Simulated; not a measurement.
C7H8OSi (SMILES c1ccc2c(c1)CO[SiH2]2)

```xyz
17

C    -0.3094    1.7318   -1.0539
C     0.7438    2.3964   -0.4187
C     1.3782    1.8123    0.6744
C     0.9616    0.5600    1.1373
C    -0.0973   -0.1014    0.4938
C    -0.7333    0.4849   -0.6026
C    -0.4664   -1.4474    1.0746
O     0.3627   -1.7468    2.1707
Si    1.5040   -0.5655    2.5239
H    -0.8041    2.1946   -1.9115
H     1.0677    3.3746   -0.7819
H     2.2012    2.3395    1.1651
H    -1.5581   -0.0294   -1.1044
H    -0.3668   -2.2365    0.3060
H    -1.5243   -1.4485    1.3969
H     2.8973   -1.0915    2.4138
H     1.3249   -0.0174    3.9014
```

Geometry: PBE0-D3(BJ)/def2-SVP.

All numbers below come from an electronic-structure code, isolated molecule in a Gaussian basis; Kohn-Sham density functional theory, functional PBE0.

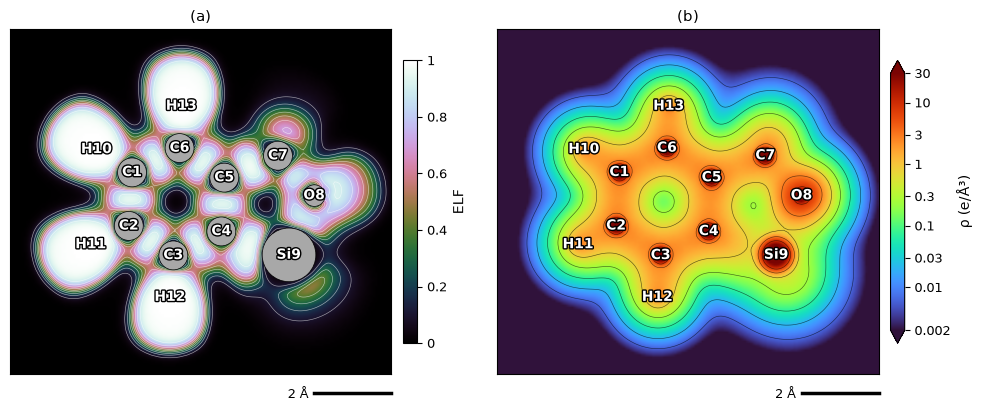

Figure 1. (a) electron localisation function; (b) total electron density on the plane of atoms C5, C6 and H13. Grey discs cover the atomic cores in the ELF map.

### Interpret the plot.

- Atoms in the plane: C, O, Si and H.
- C–C (1.39 Å): the density is about 2.1 e/Å³ at the midpoint; the ELF peaks at about 0.95 between the atoms: localised, covalent bonding.
- C–O (1.41 Å): ρ is about 2.1 e/Å³ halfway, with its minimum of 1.7 e/Å³ about 0.5 Å from C; the ELF peaks at about 0.90 between the atoms; a polar covalent bond.
- Si–O (1.68 Å): ρ at the midpoint is about 1.1 e/Å³; the ELF peaks at about 0.90 between the atoms: a shared but strongly polarised pair.
- C–Si (1.87 Å): ρ is about 0.96 e/Å³ halfway; the ELF peaks at about 0.95 between the atoms (localised, covalent bonding).
- C–H (1.09 Å): ρ at the midpoint is about 1.9 e/Å³; the ELF climbs to about 1 towards the hydrogen, as it does in any bond to H (a covalent bond by its length).
- The ELF also peaks beside O8, away from the bonds: lone-pair regions.

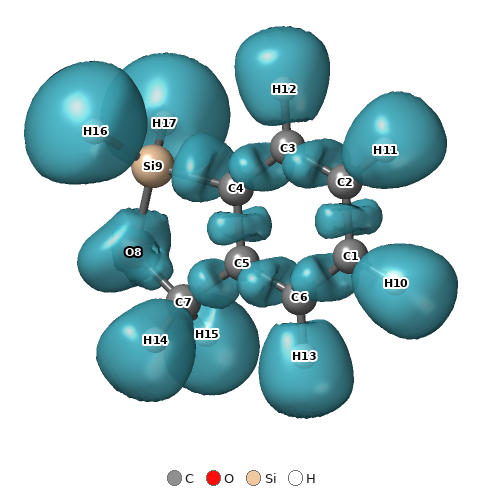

Figure 2. Isosurface of the ELF at 0.75 (cyan), seen at an oblique angle. Core shells and regions of very low density are left out.

### Describe the localisation domains.

The ELF exceeds this value in seven regions between bonded C–C atoms (shared pairs), one region between bonded C–Si atoms (shared pairs), eight regions around hydrogen nuclei and one region on O in which the atom's valence shell and bonds are merged.

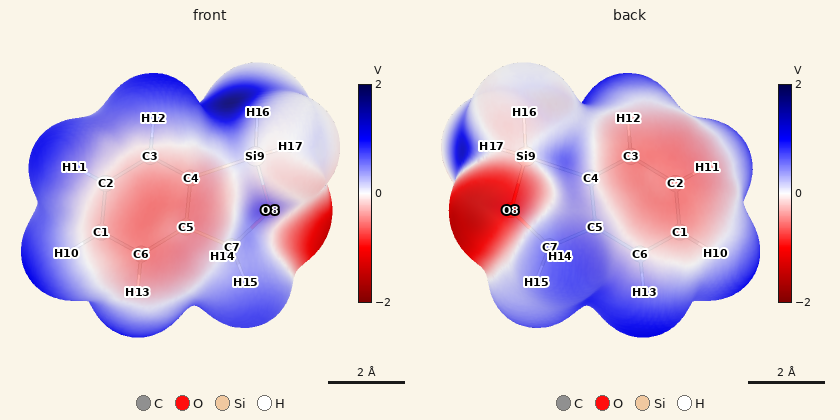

Figure 3. The molecular electrostatic potential painted on the density surface at 0.002 e/bohr³, seen from the front and from behind; red is negative and blue positive.

### Which sites attract a positive test charge, and which a negative one?

A positive charge is drawn to the negative regions and a negative charge to the positive ones. The most negative region (about −1.4 V) lies over O8, the most positive (about +1.6 V) over Si9. O8 is a likely acceptor of a hydrogen bond.

Time and hardware: the run behind this (17 atoms in its input) took 4.2 s of wall time on 8 threads of Intel Xeon Platinum 8488C (Sapphire Rapids). The command was `dft run input.yaml --threads 8 --pin off --max-ram 13920MiB --events-out events.jsonl --progress --plain --runs-dir runs`. The host was shared, and the program was a development build.
